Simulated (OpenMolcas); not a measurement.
## Multiconfigurational calculation for Re⁴⁺ complex

- system: Re⁴⁺ with 6 ligands (F; tetragonal octahedron, 1.94 Å), neutralised by 6 outer point charges of +0.33 e, whose field is part of the energies.
- method: state-averaged SS-CASPT2, IPEA shift 0.5, imaginary shift 0.1 hartree, closed shells 5s 5p of the metal and the valence shells of the ligands correlated, active space 3 electrons in the shell 5d, basis ANO-RCC-VDZP on the metal and ANO-RCC-VDZP on the ligands, DKH2 scalar Hamiltonian, spin-orbit coupling by RASSI with atomic mean-field integrals (OpenMolcas)

**Input file**
```
&GATEWAY
Coord
7

Re 0.0 0.0 0.0
F 1.940000 0.000000 0.000000
F 0.000000 1.940000 0.000000
F -1.940000 0.000000 0.000000
F 0.000000 -1.940000 0.000000
F 0.000000 0.000000 2.118480
F 0.000000 0.000000 -2.118480
Basis=Re.ANO-RCC-VDZP,F.ANO-RCC-VDZP
Group=XYZ
NoMove
AngMom=0.0 0.0 0.0
AMFI
RICD
XField
3 Angstrom 0
4.540000 0.000000 0.000000 0.333333
0.000000 4.540000 0.000000 0.333333
0.000000 0.000000 4.718480 0.333333
&SEWARD
&RASSCF
FileOrb=start.orb
Symmetry=1
Spin=4
nActEl=3 0 0
Inactive=30 34
Ras2=5 0
CIRoot=10 10 1
SDav=10
CIMx=300
Iter=150 100
PrWF=0.3
OrbListing=Nothing
MaxOrb=0
LevShft=1.0
>>> COPY $Project.JobIph JOB001
&RASSCF
FileOrb=start.orb
Symmetry=1
Spin=2
nActEl=3 0 0
Inactive=30 34
Ras2=5 0
CIRoot=40 40 1
SDav=40
CIMx=300
Iter=150 100
PrWF=0.3
OrbListing=Nothing
MaxOrb=0
LevShft=1.0
>>> COPY $Project.JobIph JOB002
&RASSI
NrOfJobIphs=2 10 40
1 2 3 4 5 6 7 8 9 10
1 2 3 4 5 6 7 8 9 10 11 12 13 14 15 16 17 18 19 20 21 22 23 24 25 26 27
28 29 30 31 32 33 34 35 36 37 38 39 40
IphNames
JOB001
JOB002
EJob
SpinOrbit
DIPRint=1.0
SOCoupling=1000.0
Subsets=2
Property=9
'ANGMOM' 1 'ANGMOM' 2 'ANGMOM' 3 'MLTPL  1' 1 'MLTPL  1' 2 'MLTPL  1' 3
'AMFI' 1 'AMFI' 2 'AMFI' 3
SOProperty=3
'ANGMOM' 1 'ANGMOM' 2 'ANGMOM' 3
>>> COPY JOB001 $Project.JobIph
&CASPT2
Multistate=10 1 2 3 4 5 6 7 8 9 10
NoMult
Frozen=17 19
IPEA=0.5
Imaginary=0.1
MaxIter=60
WThr=0.0 0.3 0.05
PrWF=0.5
NoMix
>>> COPY JOB002 $Project.JobIph
&CASPT2
Multistate=40 1 2 3 4 5 6 7 8 9 10 11 12 13 14 15 16 17 18 19 20 21 22
23 24 25 26 27 28 29 30 31 32 33 34 35 36 37 38 39 40
NoMult
Frozen=17 19
IPEA=0.5
Imaginary=0.1
MaxIter=60
WThr=0.0 0.3 0.05
PrWF=0.5
NoMix
```

The file start.orb holds starting orbitals from an earlier step. A driver script formed the levels outside the program, from RASSI's spin-orbit matrix and the CASPT2 energies (for multi-state variants, the effective Hamiltonian), averaged over the components of each term or state. The log and the time are those of the CASPT2 step.

Run as:
```bash
OMP_NUM_THREADS=1 MOLCAS_MEM=2457 MOLCAS_PROJECT=a pymolcas a.inp > a.log  # once for each step of the input, in one work folder
```

**Output (extracts)**
```
--- CASPT2 ---
Orbital specifications:
      -----------------------

      Symmetry species                           1   2
                                                ag  au
      Frozen orbitals                           17  19
      Inactive orbitals                         13  15
      Active orbitals                            5   0
      Secondary orbitals                        43  40
      Deleted orbitals                           0   0
      Number of basis functions                 78  74
Type of calculation                        SS-CASPT2
      Fock operator                              state-specific
      IPEA shift                                 0.50
      Real shift                                 0.00
      Imaginary shift                            0.10
      The input orbitals will be transformed to quasi-canonical
Reference energy:      -17274.6651835639
      E2 (Non-variational):      -1.5667372700
      Shift correction:          -0.0012548900
      E2 (Variational):          -1.5679921600
      Total energy:          -17276.2331757239
      Residual norm:              0.0000008463
      Reference weight:           0.71585
      Contributions to the CASPT2 correlation energy
      Active & Virtual Only:         -0.0079389311
      One Inactive Excited:          -0.1259470198
      Two Inactive Excited:          -1.4328513192
Reference energy:      -17274.5436616771
      E2 (Non-variational):      -1.5633981274
      Shift correction:          -0.0012565621
      E2 (Variational):          -1.5646546895
      Total energy:          -17276.1083163666
      Residual norm:              0.0000001474
      Reference weight:           0.71609
      Contributions to the CASPT2 correlation energy
      Active & Virtual Only:         -0.0080394380
      One Inactive Excited:          -0.1338996057
      Two Inactive Excited:          -1.4214590837
::    CASPT2 Root  1     Total energy: -17276.23317572
::    CASPT2 Root  2     Total energy: -17276.10831637
::    CASPT2 Root  3     Total energy: -17276.10831635
::    CASPT2 Root  4     Total energy: -17276.09820295
::    CASPT2 Root  5     Total energy: -17276.06802317
::    CASPT2 Root  6     Total energy: -17276.03190436
::    CASPT2 Root  7     Total energy: -17276.03190437
::    CASPT2 Root  8     Total energy: -17275.93941040
::    CASPT2 Root  9     Total energy: -17275.93941042
::    CASPT2 Root 10     Total energy: -17275.92658275
--- CASPT2 ---
Orbital specifications:
      -----------------------

      Symmetry species                           1   2
                                                ag  au
      Frozen orbitals                           17  19
      Inactive orbitals                         13  15
      Active orbitals                            5   0
      Secondary orbitals                        43  40
      Deleted orbitals                           0   0
      Number of basis functions                 78  74
Type of calculation                        SS-CASPT2
      Fock operator                              state-specific
      IPEA shift                                 0.50
      Real shift                                 0.00
      Imaginary shift                            0.10
      The input orbitals will be transformed to quasi-canonical
Reference energy:      -17274.6013474759
      E2 (Non-variational):      -1.5811000434
      Shift correction:          -0.0013037709
      E2 (Variational):          -1.5824038143
      Total energy:          -17276.1837512902
      Residual norm:              0.0000005138
      Reference weight:           0.71200
      Contributions to the CASPT2 correlation energy
      Active & Virtual Only:         -0.0122383161
      One Inactive Excited:          -0.1285404285
      Two Inactive Excited:          -1.4403212988
Reference energy:      -17274.6013474757
      E2 (Non-variational):      -1.5811000591
      Shift correction:          -0.0013037711
      E2 (Variational):          -1.5824038302
      Total energy:          -17276.1837513059
      Residual norm:              0.0000005138
      Reference weight:           0.71200
      Contributions to the CASPT2 correlation energy
      Active & Virtual Only:         -0.0122383202
      One Inactive Excited:          -0.1285404407
      Two Inactive Excited:          -1.4403212982
::    CASPT2 Root  1     Total energy: -17276.18375129
::    CASPT2 Root  2     Total energy: -17276.18375131
::    CASPT2 Root  3     Total energy: -17276.17915584
::    CASPT2 Root  4     Total energy: -17276.17952630
::    CASPT2 Root  5     Total energy: -17276.17878473
::    CASPT2 Root  6     Total energy: -17276.14558741
::    CASPT2 Root  7     Total energy: -17276.14243254
::    CASPT2 Root  8     Total energy: -17276.14243250
::    CASPT2 Root  9     Total energy: -17276.06260195
::    CASPT2 Root 10     Total energy: -17276.06260195
::    CASPT2 Root 11     Total energy: -17276.06004221
::    CASPT2 Root 12     Total energy: -17276.05730728
::    CASPT2 Root 13     Total energy: -17276.05430313
::    CASPT2 Root 14     Total energy: -17276.05430311
::    CASPT2 Root 15     Total energy: -17276.05124036
::    CASPT2 Root 16     Total energy: -17276.04668860
::    CASPT2 Root 17     Total energy: -17276.02130189
::    CASPT2 Root 18     Total energy: -17276.01405587
::    CASPT2 Root 19     Total energy: -17276.01361262
::    CASPT2 Root 20     Total energy: -17275.99550724
::    CASPT2 Root 21     Total energy: -17275.99550724
::    CASPT2 Root 22     Total energy: -17275.98375797
::    CASPT2 Root 23     Total energy: -17275.97605330
::    CASPT2 Root 24     Total energy: -17275.97605326
::    CASPT2 Root 25     Total energy: -17275.98160754
::    CASPT2 Root 26     Total energy: -17275.93698026
::    CASPT2 Root 27     Total energy: -17275.91789737
::    CASPT2 Root 28     Total energy: -17275.91789741
::    CASPT2 Root 29     Total energy: -17275.92079268
::    CASPT2 Root 30     Total energy: -17275.89226057
```

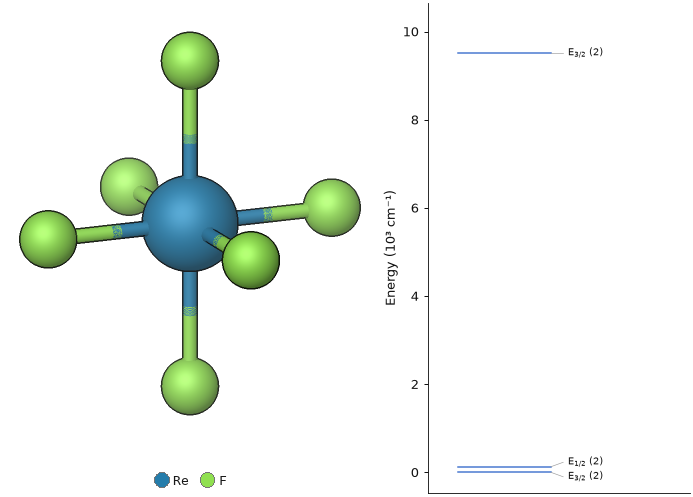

Fig. 1: Re⁴⁺ (5d³) with 6 ligands, F⁻, at 1.94 Å (arrangement: tetragonal octahedron, D4h), axial distortion 1.092, neutralised by outer point charges of +0.33 e, and its levels. Labels give the representation in O, Td, D4 or D3 as the site allows (double group for half-integer spin) where it could be assigned and, in brackets, the degeneracy; spin-free states, where drawn, share the zero of the spin-orbit levels. The ground level is E₃/₂, a Kramers doublet, 93 % from states of spin multiplicity 4. Its principal g values are 1.57, 3.30 and 3.30, easy-plane. The next level lies at 126 cm⁻¹ (E₁/₂).

**Key numbers**

| quantity | value |
| --- | --- |
| outcome | converged |
| energy of the lowest spin-free term | −17276.23318 hartree |
| energy of the lowest spin-orbit level | −17276.24181 hartree |
| CASPT2 correlation energy | −1.5680 hartree |
| largest spread among components of a term | 0.0 cm⁻¹ |
| lowest reference weight | 0.706 |
| hardware | 1 thread of Arm Neoverse V2, 24 GiB of memory available, shared host |
| wall time | 2.1 min |
| peak memory | 0.6 GiB |

**Remarks**

To bear in mind: covalent bonds, ligand orbitals missing from the active space; distances are set from ionic radii, not optimised.
